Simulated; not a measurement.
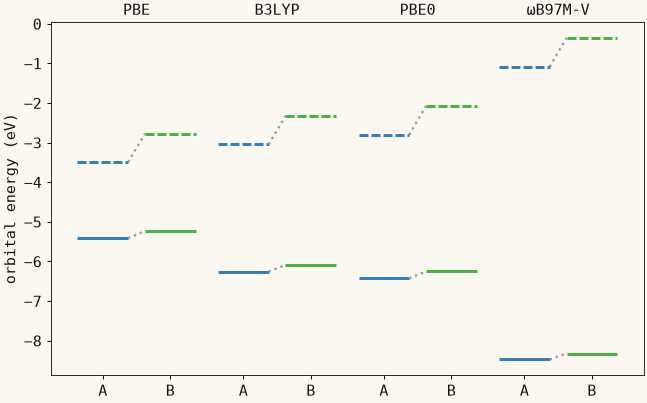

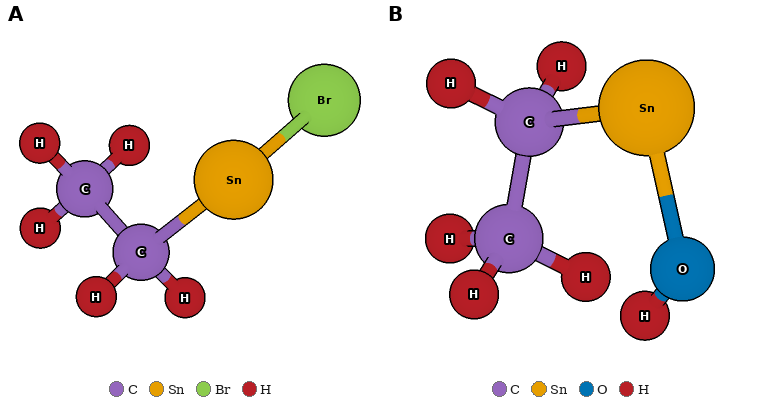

One change: A, C₂H₅BrSn (SMILES C[CH2][Sn][Br]), becomes B, C₂H₆OSn (SMILES C[CH2][Sn][OH]). Br on Sn is replaced by OH. HOMO (solid) and LUMO (dashed) computed in def2-TZVPP at PBE0-D4/def2-TZVP geometries, both minima by their frequencies, gas phase.

**What does the change do to HOMO and LUMO?**

PBE: the HOMO rises by 0.18 eV, the LUMO rises by 0.72 eV, and the separation goes from 1.92 to 2.46 eV. B3LYP: the HOMO rises by 0.16 eV, the LUMO rises by 0.71 eV, and the separation goes from 3.21 to 3.76 eV. PBE0: the HOMO rises by 0.18 eV, the LUMO rises by 0.73 eV, and the separation goes from 3.63 to 4.18 eV. ωB97M-V: the HOMO rises by 0.15 eV, the LUMO rises by 0.73 eV, and the separation goes from 7.39 to 7.97 eV.

**Do the functionals agree on the effect?**

They agree on the direction for both levels; the HOMO shift lies between 0.15 and 0.18 eV and the LUMO shift between 0.71 and 0.73 eV, while the separations themselves differ by up to 5.5 eV between functionals.

Known limits of this run: core potentials past krypton; spin-orbit coupling is left out, and with Sn it can shift these values; one conformer of each flexible molecule.
